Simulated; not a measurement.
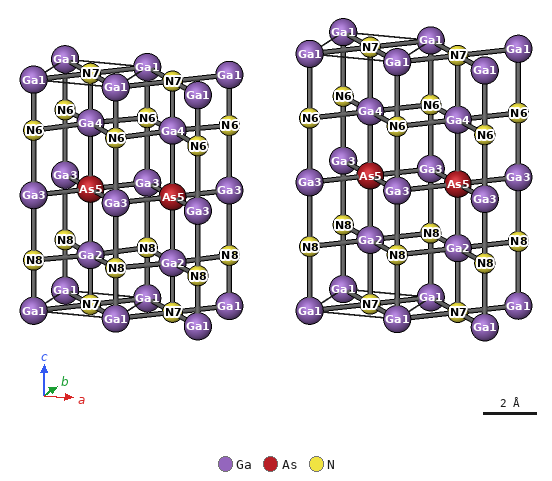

Two geometries of crystalline Ga4AsN3 (a generated structure, set up in P4/mmm) (coarse preliminary run), drawn at one scale. One is the start of a relaxation, the other its converged end. The picture is a ball-and-stick view of the cell of the calculation, repeated 2 × 1 × 1 with one cell outlined, seen slightly off an axis.

Method: DFT PBE, scalar-relativistic, plane waves, PAW. (plane-wave cutoff 420 eV; k-point mesh 6 × 6 × 2; occupations gaussian; smearing width 0.1 eV; no spin polarisation; cell and atoms relaxed; force threshold 0.04 eV/Å; at most 70 steps)

> Which of the two is the end point?

The left one is the relaxed one. After 6 accepted moves (7 points after the start) the energy has fallen by 437 meV per atom. Largest force component: 1.8 eV/Å at the start, 0.0022 eV/Å at the end. Pressure: −17.11 GPa at the start and −0.29 GPa at the end. At 1 point the geometry stayed and the basis and grid were re-selected for the new cell (energy shift of 2.6 meV per atom at most each time). The largest moves relative to the cell, 0.33 Å, are those of Ga2 and Ga4. Ga4 goes along +c. By element the largest moves are Ga 0.33 Å, N 0.28 Å. As stays in place. The drawn cell changes as follows: a = b 3.572 → 3.349 Å (−6.2 %), c 10.104 → 9.090 Å (−10.0 %); the volume changes by −20.9 %. Near-neighbour distances that change, for instance: Ga2–N7 2.526 → 1.944 Å, Ga1–N6 2.526 → 1.991 Å, Ga1–N7 2.526 → 2.368 Å, Ga3–As5 2.526 → 2.368 Å. The space group stays P4/mmm (No. 123).

The PBE cell relaxation behind this (8 atoms in its input) needed 2.7 min of wall time on one thread of Intel Xeon at 2.5 GHz (Skylake/Cascade Lake), with a peak memory of 0.48 GiB. Command: `dft run input.yaml --threads 1 --pin off --max-ram 2560MiB --backend cpu --events-out ev --progress --plain --runs-dir out`. The host was shared, and the program was a development build.
